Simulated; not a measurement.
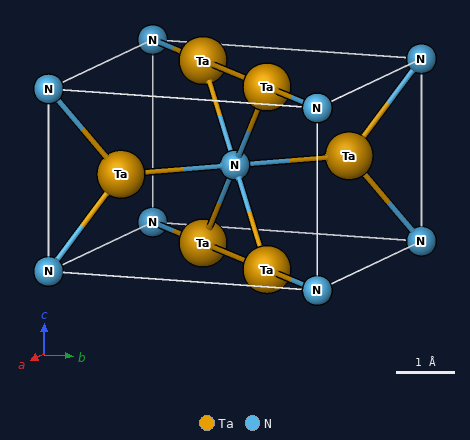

*The structure as given in the input (ball-and-stick view of the cell of the calculation, seen slightly off an axis).*

Near neighbours in the crystal (not all of them lie inside the picture): Ta has 3 N at 2.13 to 2.18 Å and 1 Ta at 2.77 Å; N has 6 Ta at 2.13 to 2.18 Å.

**Single-point calculation of Ta₂N**

System: Ta₂N (P4₂/mnm, 6 atoms in the cell).
Method: DFT r2SCAN, scalar-relativistic, plane waves, PAW, spin-polarised.

The structure was made by swapping elements on the sites of another compound; it need not be a known phase. It belongs to a series of runs on one base structure; here: anti-rutile type (P4_2/mnm, No. 136). Figures and captions count atoms from 1; the log counts them from 0 in places.

The input:
```yaml
crystal:
  lattice:
    - [5.042122151, 0.0, 0.0]
    - [0.0, 5.042122151, 0.0]
    - [0.0, 0.0, 3.2476359262]
  atoms:
    - { symbol: Ta, position: [0.306, 0.306, 0.0], spin: 1.0 }
    - { symbol: Ta, position: [0.194, 0.806, 0.5], spin: 1.0 }
    - { symbol: Ta, position: [0.694, 0.694, 0.0], spin: 1.0 }
    - { symbol: Ta, position: [0.806, 0.194, 0.5], spin: 1.0 }
    - { symbol: "N", position: [0.0, 0.0, 0.0] }
    - { symbol: "N", position: [0.5, 0.5, 0.5] }
basis:
  ecutwfc: 500
kpoints:
  mp_grid: { grid: [4, 4, 6] }
hamiltonian:
  xc: r2scan
scf:
  occupations: { method: gaussian, width: 0.1 }
  lower_state_search: "off"
output:
  forces: true
  stress: true
  eigenvalues: true
  populations: true
magnetization:
  spin_polarized: true
```

Launch command:
```bash
dft run input.yaml --threads 1 --pin off --max-ram 2560MiB --backend cpu --events-out ev --progress --plain --runs-dir out
```

Output:
```
Engine: dft, x86_64-unknown-linux-gnu
Pseudopotentials: kind: paw
Pseudopotential: Ta, paw, valence charge 13, recommended cutoff 500 eV (meta_gga), Ta.paw
Pseudopotential: N, paw, valence charge 5, recommended cutoff 500 eV (meta_gga), N.paw
Functional definition: r2SCAN
  parameter k0 = 0.174
  parameter k1 = 0.065
  parameter a1 = 4.9479
  exchange = r2scan_x(k0 = k0, k1 = k1, a1 = a1)
  correlation = r2scan_c
Crystal: 6 atoms, lattice volume = 82.565 Å³
Basis set: ecut = 500 eV, 2079 PW (Γ), exchange–correlation on 160×160×96 points (64 copies of the dense FFT grid, shifted against one another)
Bands: 40, of which v1, the nominal top of the filled ones, is band 31 counted from 1 (30 counted from 0)
Symmetry: 16 space group operations
Space group: P42/mnm (ITA 136), of the structure as read, at distance tolerance 4.4e-5 Å
Magnetic group: BNS 136.495 (UNI 1155), of the structure as read, at distance tolerance 4.4e-5 Å
k-points: 24 of 96
Non-local potential: Ta, projectors of the file, l = 0: 3, l = 1: 2, l = 2: 2, l = 3: 1
Non-local potential: N, projectors of the file, l = 0: 2, l = 1: 2, l = 2: 1
PAW form: soft (Blöchl's): semilocal exchange-correlation on the pseudo side does not see the compensation charge
PAW frozen core: Ta, regenerated for the run's functional (the file was generated under x = pbe(κ = 0.804, μ = 0.2195149727645171), c = pbe(β = 0.06672455060314922))
PAW frozen core: N, regenerated for the run's functional (the file was generated under x = pbe(κ = 0.804, μ = 0.2195149727645171), c = pbe(β = 0.06672455060314922))
PAW one-centre angular grid: Ta, 590 points (default); XC on 160 Gauss nodes
PAW one-centre angular grid: N, 302 points (default); XC on 160 Gauss nodes
Initial density: superposition of atomic densities (chi_scale 0.1, normalization cell, long waves kept (reshape's long-wave potential 0.00 eV rms))
Starting moments: Σ|m| = 4 μB on 4 of 6 sites
Initial wavefunctions: pseudopotential atomic-orbital guess
Functional: x = r2scan, c = r2scan; τ floored in thin density (d = 2e-4 eV/Å³)
iter 1 solved again at ethr=1.34e-3 eV; its pass at ethr=3.10e-3 eV (dr2=8.31e-1 eV) is discarded
SCF iter   1: F=-40550.973727 eV  HF=-40550.039950 eV  |F-HF|=9.34e-1  |Δ(HF+E_count)|=         —  Δρ=4.37e-2 (↑4.37e-2 ↓3.85e-2)  dr2=8.32e-1  dr2_τ=1.61e-1  dr2_m=1.02e0  M=1.114 μB ∫|m|=1.155 μB  β_m=0.30  ethr=1.34e-3  ⟨swp⟩=1.0  Hψ=10281  notcnv=0
preconditioner: auto → Kerker (q_TF=auto, 2.601 Å⁻¹)  [metal: Δε(μ)=0.067 eV  Ē_g=8.943 eV  σ=0.100 eV  W_gap=0.36  n_scr=22 (ndim 8)  ℏωp=22.4 eV  f_vac=0.000  D(μ)=3.83/eV (n_scr^D=38)]
spin=Collinear: Kerker preconditioning applied to the charge; magnetization (m = ρ↑ − ρ↓) channel mixes plain (no charge-response kernel on spin).
SCF iter   2: F=-40551.102555 eV  HF=-40550.731555 eV  |F-HF|=3.71e-1  |Δ(HF+E_count)|=   6.92e-1  Δρ=3.27e-2 (↑3.27e-2 ↓2.89e-2)  dr2=5.57e-1  dr2_τ=1.60e-2  dr2_m=5.50e-1  M=0.930 μB ∫|m|=0.965 μB  β_m=0.30  ethr=1.34e-3  ⟨swp⟩=2.5  Hψ=3148  notcnv=0  κ⁻¹=1.0e0(r=1)
SCF iter   3: F=-40551.160014 eV  HF=-40551.082135 eV  |F-HF|=7.79e-2  |Δ(HF+E_count)|=   3.51e-1  Δρ=2.19e-2 (↑1.90e-2 ↓2.19e-2)  dr2=1.05e-1  dr2_τ=8.20e-3  dr2_m=2.99e-1  M=0.746 μB ∫|m|=0.786 μB  β_m=0.30  ethr=8.98e-4  ⟨swp⟩=3.0  Hψ=4209  notcnv=0  κ⁻¹=7.6e-3(r=2)
SCF iter   4: F=-40551.205679 eV  HF=-40551.163806 eV  |F-HF|=4.19e-2  |Δ(HF+E_count)|=   8.17e-2  Δρ=1.66e-2 (↑1.44e-2 ↓1.66e-2)  dr2=6.84e-2  dr2_τ=3.11e-3  dr2_m=1.72e-1  M=0.582 μB ∫|m|=0.622 μB  β_m=0.30  ethr=1.70e-4  ⟨swp⟩=1.0  Hψ=2400  notcnv=0  defer=1  κ⁻¹=5.5e-4(r=3)
SCF iter   5: F=-40551.262195 eV  HF=-40551.196494 eV  |F-HF|=6.57e-2  |Δ(HF+E_count)|=   3.27e-2  Δρ=1.15e-2 (↑1.14e-2 ↓1.15e-2)  dr2=4.37e-3  dr2_τ=2.20e-3  dr2_m=9.75e-2  M=0.475 μB ∫|m|=0.510 μB  β_m=0.30  ethr=1.10e-4  ⟨swp⟩=2.0  Hψ=2802  notcnv=0  defer=2  κ⁻¹=2.4e-4(r=4)
SCF iter   6: F=-40551.270320 eV  HF=-40551.230371 eV  |F-HF|=3.99e-2  |Δ(HF+E_count)|=   3.39e-2  Δρ=8.94e-3 (↑8.94e-3 ↓8.48e-3)  dr2=3.15e-3  dr2_τ=7.79e-4  dr2_m=5.66e-2  M=0.378 μB ∫|m|=0.411 μB  β_m=0.30  ethr=7.04e-6  ⟨swp⟩=2.5  Hψ=3520  notcnv=0  defer=4  κ⁻¹=2.3e-4(r=5)
SCF iter   7: F=-40551.275911 eV  HF=-40551.250265 eV  |F-HF|=2.56e-2  |Δ(HF+E_count)|=   1.99e-2  Δρ=6.70e-3 (↑6.58e-3 ↓6.70e-3)  dr2=9.17e-4  dr2_τ=4.06e-4  dr2_m=3.32e-2  M=0.300 μB ∫|m|=0.331 μB  β_m=0.30  ethr=5.08e-6  ⟨swp⟩=2.0  Hψ=2727  notcnv=0  defer=4  κ⁻¹=1.4e-5(r=6)
SCF iter   8: F=-40551.279853 eV  HF=-40551.263139 eV  |F-HF|=1.67e-2  |Δ(HF+E_count)|=   1.29e-2  Δρ=5.10e-3 (↑5.08e-3 ↓5.10e-3)  dr2=2.14e-4  dr2_τ=1.99e-4  dr2_m=1.95e-2  M=0.240 μB ∫|m|=0.269 μB  β_m=0.44  ethr=1.48e-6  ⟨swp⟩=2.0  Hψ=2644  notcnv=0  defer=4
Mixer restart at iter 8: flushing history
spin-set hold released at iteration 8 (site moments contracting): the magnetisation degrees of freedom join the quasi-Newton model from the next iteration; the mixer history was flushed
SCF iter   9: F=-40551.283213 eV  HF=-40551.275358 eV  |F-HF|=7.85e-3  |Δ(HF+E_count)|=   1.22e-2  Δρ=3.43e-3 (↑3.37e-3 ↓3.43e-3)  dr2=2.18e-4  dr2_τ=1.12e-4  dr2_m=8.71e-3  M=0.171 μB ∫|m|=0.196 μB  β_m=0.50  ethr=3.46e-7  ⟨swp⟩=2.0  Hψ=3483  notcnv=0  defer=4  κ⁻¹=1.0e0(r=1)
SCF iter  10: F=-40551.287006 eV  HF=-40551.286306 eV  |F-HF|=6.99e-4  |Δ(HF+E_count)|=   1.09e-2  Δρ=5.85e-4 (↑4.56e-4 ↓5.85e-4)  dr2=1.07e-4  dr2_τ=5.56e-6  dr2_m=1.87e-4  M=0.040 μB ∫|m|=0.053 μB  β_m=1.20  ethr=3.46e-7  ⟨swp⟩=3.0  Hψ=4053  notcnv=0  defer=7  κ⁻¹=3.6e-3(r=2)
SCF iter  11: F=-40551.287361 eV  HF=-40551.287245 eV  |F-HF|=1.16e-4  |Δ(HF+E_count)|=   9.39e-4  Δρ=2.63e-4 (↑2.08e-4 ↓2.63e-4)  dr2=5.13e-5  dr2_τ=3.99e-6  dr2_m=3.32e-5  M=0.016 μB ∫|m|=0.020 μB  β_m=0.34  ethr=1.73e-7  ⟨swp⟩=2.5  Hψ=3631  notcnv=0  defer=23  κ⁻¹=2.2e-3(r=3)
SCF iter  12: F=-40551.287426 eV  HF=-40551.287407 eV  |F-HF|=1.84e-5  |Δ(HF+E_count)|=   1.62e-4  Δρ=9.15e-5 (↑7.97e-5 ↓9.15e-5)  dr2=1.97e-5  dr2_τ=2.97e-7  dr2_m=2.08e-6  M=0.001 μB ∫|m|=0.002 μB  β_m=1.20  ethr=8.28e-8  ⟨swp⟩=2.0  Hψ=3222  notcnv=0  defer=37  κ⁻¹=1.1e-4(r=4)
SCF iter  13: F=-40551.287429 eV  HF=-40551.287423 eV  |F-HF|=5.65e-6  |Δ(HF+E_count)|=   1.58e-5  Δρ=5.96e-5 (↑5.94e-5 ↓5.96e-5)  dr2=9.69e-7  dr2_τ=2.86e-7  dr2_m=2.51e-6  M=-0.004 μB ∫|m|=0.004 μB  β_m=0.90  ethr=3.17e-8  ⟨swp⟩=2.4  Hψ=3236  notcnv=0  defer=37  κ⁻¹=3.9e-5(r=5)
SCF iter  14: F=-40551.287431 eV  HF=-40551.287426 eV  |F-HF|=4.60e-6  |Δ(HF+E_count)|=   3.38e-6  Δρ=2.57e-5 (↑2.05e-5 ↓2.57e-5)  dr2=2.60e-7  dr2_τ=2.18e-8  dr2_m=3.35e-7  M=-0.002 μB ∫|m|=0.002 μB  β_m=0.33  ethr=1.56e-9  ⟨swp⟩=2.0  Hψ=3155  notcnv=0  defer=39  κ⁻¹=2.3e-5(r=6)
SCF iter  15: F=-40551.287432 eV  HF=-40551.287430 eV  |F-HF|=1.50e-6  |Δ(HF+E_count)|=   3.87e-6  Δρ=7.81e-6 (↑6.16e-6 ↓7.81e-6)  dr2=5.65e-8  dr2_τ=8.78e-10  dr2_m=1.28e-8  M=-0.000 μB ∫|m|=0.000 μB  β_m=0.57  ethr=1.61e-10  ⟨swp⟩=10.4  Hψ=8949  notcnv=0  κ⁻¹=1.1e-6(r=7)
iter 16 did not close the SCF: its close was put off for a magnetic moment that had not settled (scf_convergence_deferred on its scf_iter line)
SCF iter  16: F=-40551.287432 eV  HF=-40551.287432 eV  |F-HF|=2.47e-7  |Δ(HF+E_count)|=   1.30e-6  Δρ=3.93e-6 (↑3.93e-6 ↓3.32e-6)  dr2=1.77e-8  dr2_τ=2.87e-10  dr2_m=3.59e-9  M=0.000 μB ∫|m|=0.000 μB  β_m=0.96  ethr=9.12e-11  ⟨swp⟩=4.0  Hψ=5785  notcnv=0  κ⁻¹=3.9e-7(r=8)
iter 17 did not close the SCF: its close was put off for a magnetic moment that had not settled (scf_convergence_deferred on its scf_iter line)
SCF iter  17: F=-40551.287432 eV  HF=-40551.287432 eV  |F-HF|=1.92e-9  |Δ(HF+E_count)|=   2.57e-7  Δρ=1.59e-6 (↑1.28e-6 ↓1.59e-6)  dr2=3.53e-9  dr2_τ=5.63e-11  dr2_m=3.76e-10  M=-0.000 μB ∫|m|=0.000 μB  β_m=1.18  ethr=2.85e-11  ⟨swp⟩=2.3  Hψ=6185  notcnv=0  κ⁻¹=1.9e-7(r=8)
SCF iter  18: F=-40551.287432 eV  HF=-40551.287432 eV  |F-HF|=1.63e-8  |Δ(HF+E_count)|=   1.41e-8  Δρ=6.19e-7 (↑6.19e-7 ↓4.39e-7)  dr2=4.81e-10  dr2_τ=9.56e-12  dr2_m=2.03e-11  M=0.000 μB ∫|m|=0.000 μB  ethr=5.69e-12  ⟨swp⟩=1.7  Hψ=5563  notcnv=0
WARN: the starting moments were not kept: the SCF closed with an absolute magnetisation of 4.8e-5 μB, where they sum to 4 μB in size (4 sites). That is at most 0.1 of that sum. Measured as dr2_m measures the in/out step, that magnetisation stands 1.1e-10 eV from none, at or under the dr2_threshold of 1.0e-7 eV: it is no larger than a step whose dr2_m would equal this threshold. The system may hold no moment; this SCF shows only that its start led to no more than that. To try another start: raise the starting moments (crystal.atoms[].spin, magnetization.per_species, magnetization.initial_magnetization, or on a non-collinear deck that types none of these the spinor_matrix: blocks that start its atoms; where the total moment is fixed, keep their sum and leave initial_magnetization as it is; typed ones take the place of any that the run laid by itself, positive ones on a crystal's lanthanoids without a Hubbard term where scf.initial_density.shell_occupations: [] is typed) or, if the notice of its spin-set hold's release reads "site moments contracting" or "site moments show no strong build", lengthen the hold (scf.mixing.spin_hold: { on: { confirm: 4 } }). Each may lead to a state that holds a moment. A second SCF, from the converged charge density, with the starting moments and any scf.initial_density.shell_occupations laid on it anew, would have followed, and was not run: the deck does not ask for one (magnetization.retry_lost_moments is false, the default). To let it run, set magnetization.retry_lost_moments: true and run the deck again, where that key's refused combinations let it; where memory then withholds it, that run's warning says so.
SCF 1 converged in 18 iterations: F = -40551.287432 eV  dr2 = 4.81e-10
  greatest PAW one-centre occupation: 0.998 electrons in one spin orbital (limit 2), on the Ta atom at site 3 (counted from 0), in its partial waves of l = 0
```

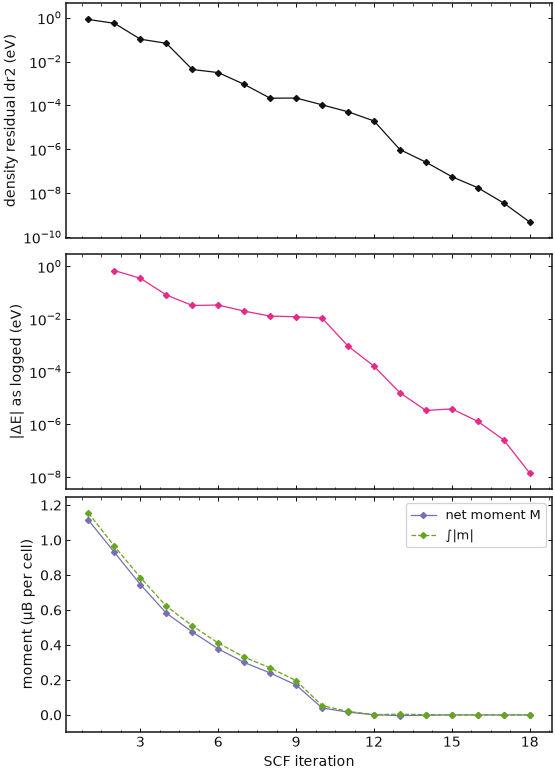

*Convergence of the self-consistent field: density residual dr2, size of the energy change and magnetic moment against the SCF iteration.*

The residual falls almost steadily, with no more than small rises. The net moment goes from 1.1 to 0.0 μB per cell, and ∫|m| falls to zero.

```
this state was not tested for a lower state beside it, because the mixer in use, unlike msr1, does not test its closes by its own steps (another_mixer; see scf.mixing.algorithm and scf.lower_state_search)
SCF converged after 18 iterations
Magnetization: 0.0000 μB (31.0000 up, 31.0000 down)
Absolute magnetization: 0.0001 μB (∫|ρ↑−ρ↓|, with the PAW one-centre terms)
Spin contamination: 0.0000 ħ² per cell (⟨S²⟩ above its minimum at these occupations)
Per-site moments (μB) at R_I (Å): [(2.623989512145234e-6, 0.8799336177012916), (2.623989512248464e-6, 0.8799336177012916), (2.623989512255787e-6, 0.8799336177012914), (2.6239895121260786e-6, 0.8799336177012916), (-2.991029875390198e-6, 0.8799336177012916), (-2.991029875385305e-6, 0.8799336177012914)]
Free energy (F): -40551.287432 eV
Harris-Foulkes:  -40551.287432 eV  (|F-HF|=1.63e-8)
Internal energy: -40551.273246 eV  (E = F + TS)
E sigma→0 (E₀):  -40551.280339 eV
Entropy (-TS):   -0.014186 eV (-2.364 meV/atom)
Fermi energy:    19.099446 eV
--- Per-component energies (eV) ---
  E_band       = -437.570523
  E_kinetic    = 1737.187943
  E_local      = -2615.439666  (includes V_loc(G=0)·N_el)
  E_nonlocal   = 148.128994
  E_hartree    = 910.374042
  E_xc         = -939.118616
  E_vxc        = -1059.856582  (∫ρ·V_xc dr)
  E_paw        = -33950.677689  (= ΣΔE_a)
  E_vpaw       = -522.674367  (= ΣTr[D̂ρ^β])
  E_aug_tail   = 0.000390  (compensation charges beyond the density's cutoff)
  E_vtau       = 54.334431  (kinetic-family band-sum trace: ∫τ·v_τ [+ j·A + Jᵃ·Aᵃ] dr)
  E_ewald      = -5838.644393
  E_core_change = -3.084250  (= ΣΔE_core)
  E_smearing   = -0.014186  (= −TS)
  E_closure    = 0.000000  (closes the sum)
  Σ components = -40551.287432   (vs F -40551.287432, Δ=0.00e0)
--- Forces (eV/Å), atoms counted from 1 ---
  atom   1  Ta    -1.75666169    -1.75666169     0.00000000
  atom   2  Ta     1.75666169    -1.75666169     0.00000000
  atom   3  Ta     1.75666169     1.75666169     0.00000000
  atom   4  Ta    -1.75666169     1.75666169     0.00000000
  atom   5  N      0.00000000    -0.00000000     0.00000000
  atom   6  N     -0.00000000     0.00000000     0.00000000
  max |Σ_I F_I| component: 4.44e-16 eV/Å
--- Stress (GPa, compression-positive) ---
        1.088718       0.000000       0.000000
        0.000000       1.088718       0.000000
        0.000000       0.000000      -9.428059
  P = ⅓ Tr σ = -2.4169 GPa (-24.169 kbar)
--- Band table (eV; the first three rows and the last of 48) ---
  k-point 0 ↑: bands = ["-51.2677", "-51.1723", "-51.1723", "-51.1679", "-18.1168", "-17.2923", "-17.2923", "-17.2742", "-17.2734", "-17.2036", "-16.9012", "-16.9012", "-16.8074", "-16.7229", "-16.7229", "-16.6321", "0.3038", "2.0942", "10.4512", "10.4512", "10.9475", "12.6812", "12.6812", "12.9489", "13.2819", "15.5042", "17.7390", "18.1903", "18.6704", "18.8907", "18.8907", "19.0211", "19.0540", "19.0540", "19.4620", "21.8086", "21.8086", "21.8511", "23.6379", "23.6379"]
  k-point 1 ↑: bands = ["-51.2582", "-51.1717", "-51.1695", "-51.1695", "-18.0569", "-17.3192", "-17.2520", "-17.2497", "-17.2497", "-17.2263", "-16.9783", "-16.9783", "-16.9197", "-16.7485", "-16.7485", "-16.6698", "0.5245", "2.0505", "10.5910", "10.9269", "10.9269", "12.7027", "12.7027", "12.9783", "13.6477", "15.6914", "17.2193", "17.2193", "17.3337", "17.5084", "19.2592", "19.6081", "19.8983", "20.6426", "20.6426", "21.1954", "21.1954", "22.6113", "23.7404", "24.0074"]
  k-point 2 ↑: bands = ["-51.2343", "-51.1843", "-51.1639", "-51.1639", "-17.8982", "-17.4652", "-17.3250", "-17.1601", "-17.1601", "-17.1440", "-17.1040", "-17.1040", "-17.0988", "-16.8298", "-16.8298", "-16.7768", "1.0112", "1.8584", "10.5262", "11.8117", "11.8117", "12.2084", "12.8268", "12.8268", "14.8423", "16.0758", "16.1258", "16.1258", "16.6487", "16.6764", "20.3227", "20.5979", "20.6124", "20.6812", "20.6812", "21.8280", "21.8280", "23.1427", "23.5565", "23.5754"]
  k-point 23 ↓: bands = ["-51.2046", "-51.2046", "-51.1630", "-51.1630", "-17.8853", "-17.8853", "-17.4237", "-17.4237", "-17.0769", "-17.0769", "-17.0216", "-17.0216", "-16.8643", "-16.8643", "-16.7640", "-16.7640", "1.4074", "1.4074", "11.5317", "11.5317", "11.6849", "11.6849", "12.7086", "12.7086", "16.1328", "16.1328", "16.7119", "16.7119", "16.9895", "16.9895", "18.4815", "18.4815", "20.4249", "20.4249", "21.0109", "21.0109", "22.8171", "22.8171", "24.3258", "24.3258"]
--- Löwdin populations: 6 sites ---
  site symbol       q [e]    m [muB]
     0     Ta     12.5688     0.0000
     1     Ta     12.5688     0.0000
     2     Ta     12.5688     0.0000
     3     Ta     12.5688     0.0000
     4      N      5.6383    -0.0000
     5      N      5.6383    -0.0000
  spilling = 0.007228 (of n_electrons = 62.000000)
```

File populations.tsv:
```
# site	symbol	l	j	q_up	q_dn
# orbitals = lowdin
# n_electrons = 62.000000
# spilling = 0.007228
0	Ta	0_5S	-	0.977686	0.977686
0	Ta	0_6S	-	0.336119	0.336119
0	Ta	1_5P	-	2.992350	2.992350
0	Ta	2_5D	-	1.978260	1.978251
1	Ta	0_5S	-	0.977686	0.977686
1	Ta	0_6S	-	0.336119	0.336119
1	Ta	1_5P	-	2.992350	2.992350
1	Ta	2_5D	-	1.978260	1.978251
2	Ta	0_5S	-	0.977686	0.977686
2	Ta	0_6S	-	0.336119	0.336119
2	Ta	1_5P	-	2.992350	2.992350
2	Ta	2_5D	-	1.978260	1.978251
3	Ta	0_5S	-	0.977686	0.977686
3	Ta	0_6S	-	0.336119	0.336119
3	Ta	1_5P	-	2.992350	2.992350
3	Ta	2_5D	-	1.978260	1.978251
4	N	0_2S	-	0.730327	0.730327
4	N	1_2P	-	2.088818	2.088822
5	N	0_2S	-	0.730327	0.730327
5	N	1_2P	-	2.088818	2.088822
```

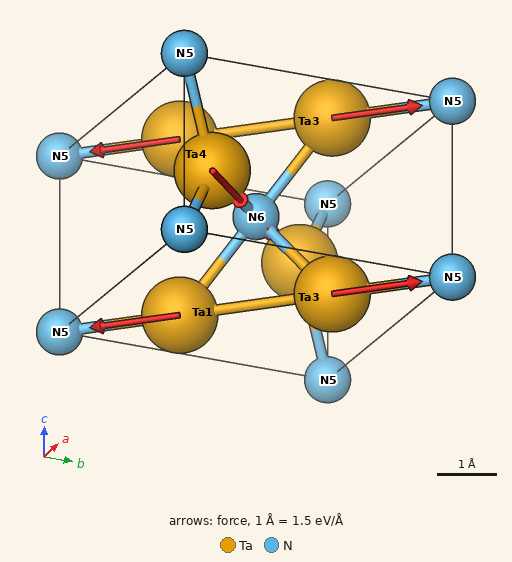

*Forces on the atoms as red arrows (ball-and-stick view of the cell of the calculation, seen at an oblique angle; atoms are numbered from 1 in the order of the input).*

The largest act on all 4 Ta atoms (2.48 eV/Å). The geometry is not a stationary point of this energy.

Key numbers:

| quantity | value |
| --- | --- |
| outcome | converged |
| space group (tolerance 0.01 Å) | P4₂/mnm (136) |
| electrons treated | 62 |
| free energy | −40551.2874 eV |
| Fermi energy | 19.099 eV |
| gap on the k-point mesh | none (metallic) |
| net moment of the cell | 0.00 μB |
| integrated absolute moment | 0.00 μB |
| pressure | −2.42 GPa |
| largest force (length of the vector) | 2.484 eV/Å |
| hardware | 1 thread of Intel Xeon (Granite Rapids), 192 GiB of memory available, shared host |
| wall time | 20 s |
| peak memory | 0.66 GiB |

Notes:

The electronic state found may not be the lowest one. The program warns: some starting moments were not kept; the state was not tested for a lower one. Spin–orbit coupling is left out, which matters for Ta.
